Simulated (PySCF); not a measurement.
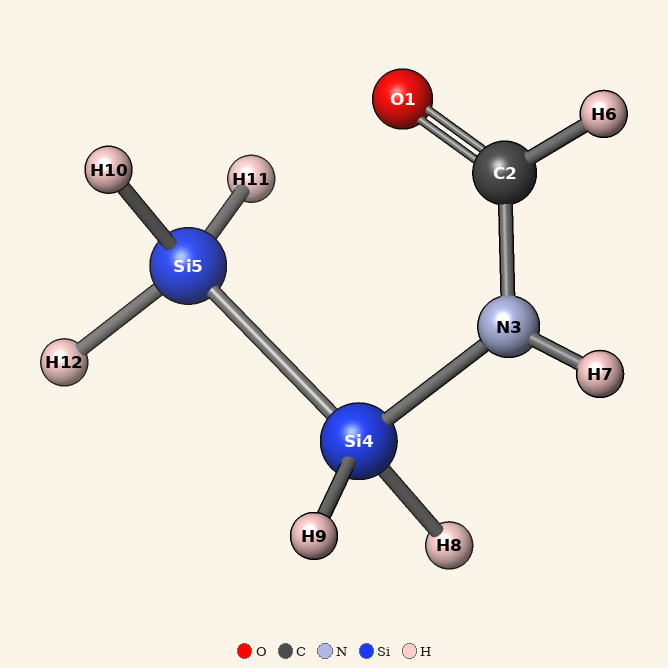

The geometry was computed by an optimisation with GFN2-xTB. No frequency run is at hand to confirm it as a minimum. Properties computed with B3LYP/pcJ-1 indirect spin-spin coupling, non-relativistic, gas phase (PySCF 2.14.0). Isotopes: 13C, 1H, 15N, 17O, 29Si.

Give the spin–spin coupling constants of these pairs, with the number of bonds between them: Si5/H11, N3/H6, O1/Si4, N3/H10, Si4/H6.

```
    pair  bonds apart  J (Hz)
Si5, H11            1  −259.1
  N3, H6            2   −14.1
 O1, Si4            3     3.4
 N3, H10            3     0.5
 Si4, H6            3    −4.7
```

The geometry is semi-empirical. Around Si such bond lengths and angles can be off by a tenth of an ångström or more and by several degrees, and values that hang on the shape move with them.

Run time: the B3LYP/pcJ-1 indirect spin-spin coupling run behind this (12 atoms in its input) needed 31 s (wall time) on one thread (processor not recorded).
